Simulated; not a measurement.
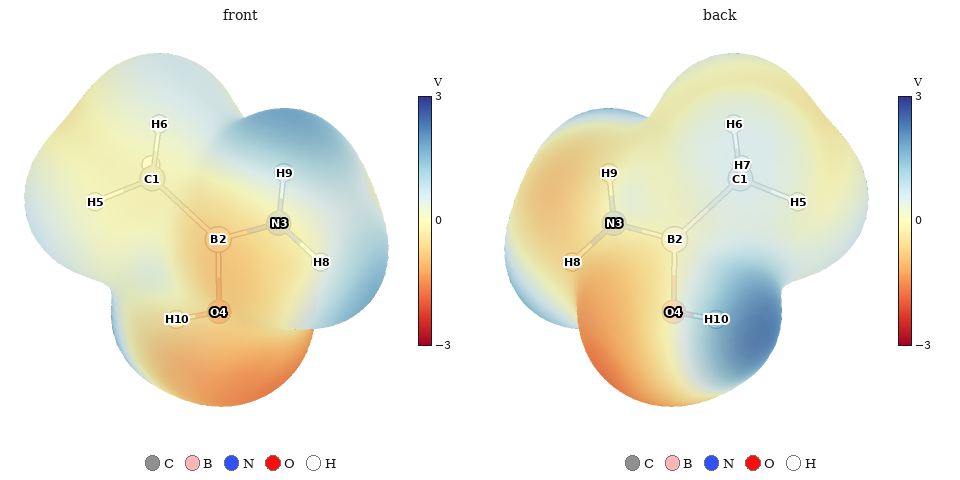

The picture shows: CH₆BNO (SMILES CB(N)O). The molecular electrostatic potential painted on the density surface at 0.002 e/bohr³, seen from the front and from behind; red is negative and blue positive.

Geometry: PBE0-D4/def2-TZVP.

Method: RKS PBE0-D4/def2-TZVPP.

```xyz
10

C    -0.9688    0.7005   -0.1375
B     0.3649   -0.1430   -0.0976
N     0.6127   -1.0991    0.8996
O     1.3526    0.0215   -1.0459
H    -1.5065    0.5373   -1.0776
H    -1.6567    0.4637    0.6769
H    -0.7547    1.7732   -0.0833
H     1.4610   -1.6377    0.9268
H    -0.0344   -1.3013    1.6379
H     1.1298    0.6848   -1.6993
```

Describe the electrostatic potential map.

Answer. The most negative region (about −1.6 V, or −37 kcal/mol for a unit charge) lies over O4, the most positive (about +2.3 V, or +53 kcal/mol for a unit charge) over H10. O4 is a likely acceptor of a hydrogen bond.

Timing: the PBE0-D4/def2-TZVPP single point behind this (10 atoms in its input) took 2.5 s of wall time on 2 threads (processor not recorded). Launch command: `dft run in.yaml --threads 2 --pin off --events-out ev --progress --plain --max-ram 32768MiB --backend cpu`. The program was a development build.
